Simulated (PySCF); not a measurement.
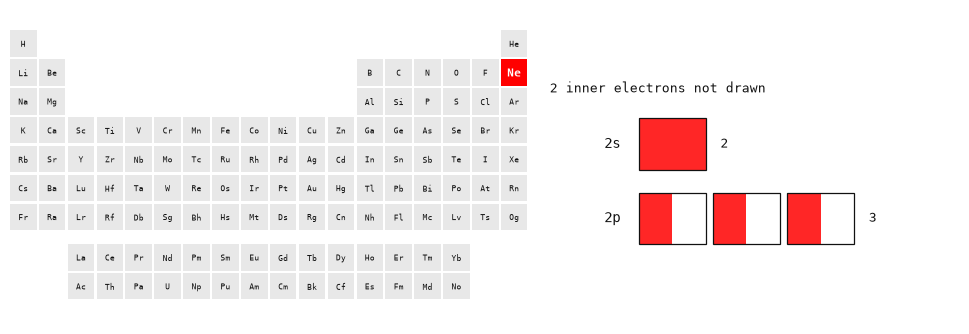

*Left, the place of neon in the periodic table; right, the outer shells of the nominal configuration: a box for each of the 2l + 1 orbitals, shaded by the share of the shell that is filled, with the electron count at the right.*

**Atomic calculation, with input and output: Ne³⁺**

Ne³⁺, configuration 1s2 2s2 2p3, multiplicity 4. Computed at this level: unrestricted B97-3, aug-cc-pVTZ plus 1 even-tempered diffuse shell per l, non-relativistic, point nucleus (PySCF).

### The input
```python
from pyscf import gto, scf, dft, mp, cc
import basis_set_exchange as bse
mol = gto.M(atom="Ne 0 0 0", charge=3, spin=3, symmetry="D2h",
            basis=gto.basis.parse(bse.get_basis("aug-cc-pVTZ", elements=["Ne"], fmt="nwchem", augment_diffuse=1)))
mf = dft.UKS(mol, xc="HYB_GGA_XC_B97_3")
mf.irrep_nelec = {'Ag': (2, 2), 'B1u': (1, 0), 'B2u': (1, 0), 'B3u': (1, 0)}
mf.kernel()
```

The script is an equivalent of what the driver set up; the driver started from orbitals of its own, so the log can be shorter than this script's would be, and it computed the properties (radii, ⟨L²⟩, response) afterwards. It held the occupations shell by shell, which the script's counts by irreducible representation don't always enforce.

### The program's output (extracts)
```
damping factor = 0
level_shift factor = 0
DIIS = <class 'pyscf.scf.diis.CDIIS'>
diis_start_cycle = 1
diis_space = 10
diis_damp = 0
SCF conv_tol = 1e-09
SCF conv_tol_grad = None
number electrons alpha = 5  beta = 2
XC functionals = HYB_GGA_XC_B97_3
    T. W. Keal and D. J. Tozer.,  J. Chem. Phys. 123, 121103 (2005)
cycle= 1 E= -124.285894793359  delta_E= -0.00109  |g|= 0.00336  |ddm|= 0.091
cycle= 2 E= -124.285897501492  delta_E= -2.71e-06  |g|= 0.000601  |ddm|= 0.00519
cycle= 3 E= -124.285897550652  delta_E= -4.92e-08  |g|= 0.000118  |ddm|= 0.000675
cycle= 4 E= -124.285897552719  delta_E= -2.07e-09  |g|= 2.74e-06  |ddm|= 0.000139
cycle= 5 E= -124.28589755272  delta_E= -1.09e-12  |g|= 9.03e-08  |ddm|= 3.89e-06
converged SCF energy = -124.28589755272  <S^2> = 3.7516147  2S+1 = 4.0008073
```

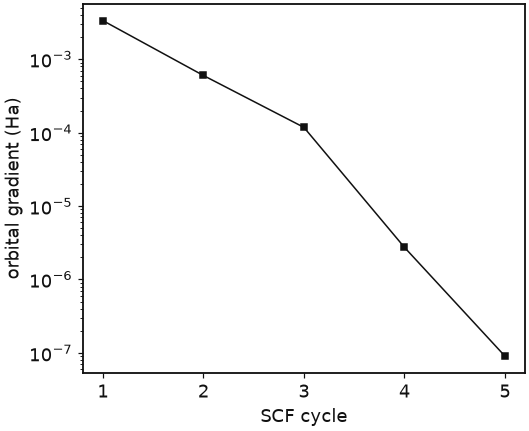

*Convergence: orbital gradient against the SCF cycle.*

The residual falls at every step. It goes from 0.0034 to 9.0×10⁻⁸ in 5 steps.

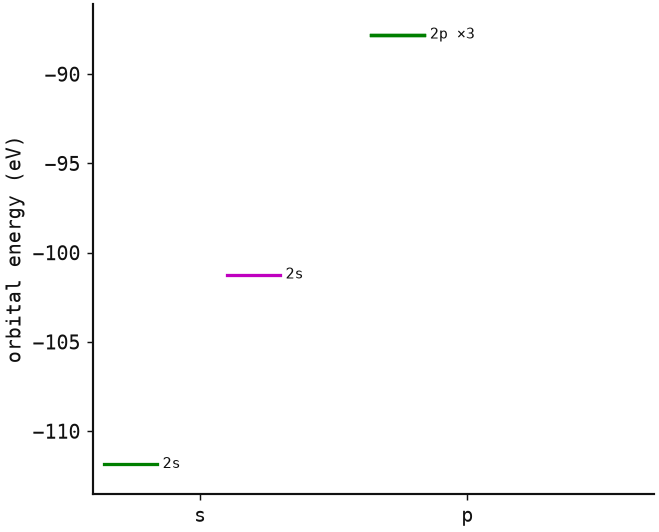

*Orbital energies of the mean field, from the top down to −111.8 eV, by angular momentum, α spin at the left of each column and β at the right; ×n counts the orbitals under one label.*

The highest filled orbital is 2p α at −87.8 eV, the lowest empty one p β at −71.6 eV.

### Summary

| quantity | value |
| --- | --- |
| outcome | converged |
| total energy | −124.285898 hartree |
| kinetic energy | 123.962665 hartree |
| ⟨S²⟩ | 3.752 |
| SCF iterations | 5 |
| hardware | 1 CPU thread, shared host |
